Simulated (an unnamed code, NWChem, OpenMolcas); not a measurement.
**A ladder of methods for C3H7B (SMILES C=CBC)**

C3H7B: 11 atoms, total charge 0, spin state singlet. As SMILES, `C=CBC`. Geometry: relaxed at PBE0-D4/def2-TZVP. This is one conformer, not always the lowest.

```xyz
11

C    -1.8112    0.3968    0.9701
C    -0.9428   -0.1247    0.0976
B     0.5568    0.2396    0.1486
C     1.5870   -0.3689   -0.8530
H    -2.8717    0.1584    0.9648
H    -1.4758    1.0927    1.7343
H    -1.3311   -0.8188   -0.6485
H     0.8945    1.0176    1.0018
H     1.2799   -0.1443   -1.8829
H     2.6181   -0.0407   -0.7222
H     1.5617   -1.4648   -0.7902
```

Each level gives the energy change with the C4–H9 bond stretched from 1.098 to 1.263 Å (eV). The values are calculated.

| level | kind | program | value (eV) | less CCSD(T)/6-31G* | CPU time (all runs) |
| --- | --- | --- | --- | --- | --- |
| SVWN5/6-31G* (spherical functions) (restricted) | LDA | unnamed code | 0.27 | -0.03 | 6.6 s |
| BLYP/6-31G* (spherical functions) (restricted) | GGA | OpenMolcas | 0.26 | -0.04 | - |
| PBE/6-31G* (spherical functions) (restricted) | GGA | OpenMolcas | 0.27 | -0.03 | - |
| revPBE/6-31G* (spherical functions) (restricted) | GGA | OpenMolcas | 0.26 | -0.04 | - |
| r2SCAN/6-31G* (spherical functions) (restricted) | meta-GGA | OpenMolcas | 0.30 | 0.00 | - |
| M06-2X/6-31G* (spherical functions) (restricted) | hybrid meta-GGA | NWChem | 0.33 | +0.03 | - |
| wB97M-V/6-31G* (spherical functions) (restricted) | range-separated hybrid | unnamed code | 0.32 | +0.02 | 1.8 min |
| CCSD(T)/6-31G* (spherical functions) (restricted) | coupled cluster or CI | unnamed code | 0.30 | 0.00 | 21 s |

CCSD(T)/6-31G* (spherical functions) (restricted) is the highest level here, not the true value. The first shape isn't each level's own minimum. The values span 0.26 to 0.33 eV. Times are those of the runs behind each value, whatever else they computed, on shared processors of several kinds: orders of magnitude only.

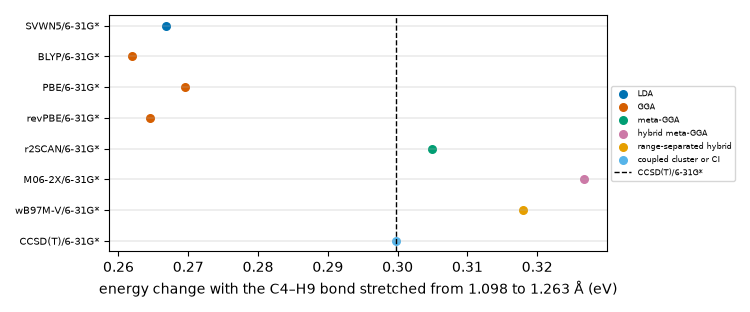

The values of the table, level by level.
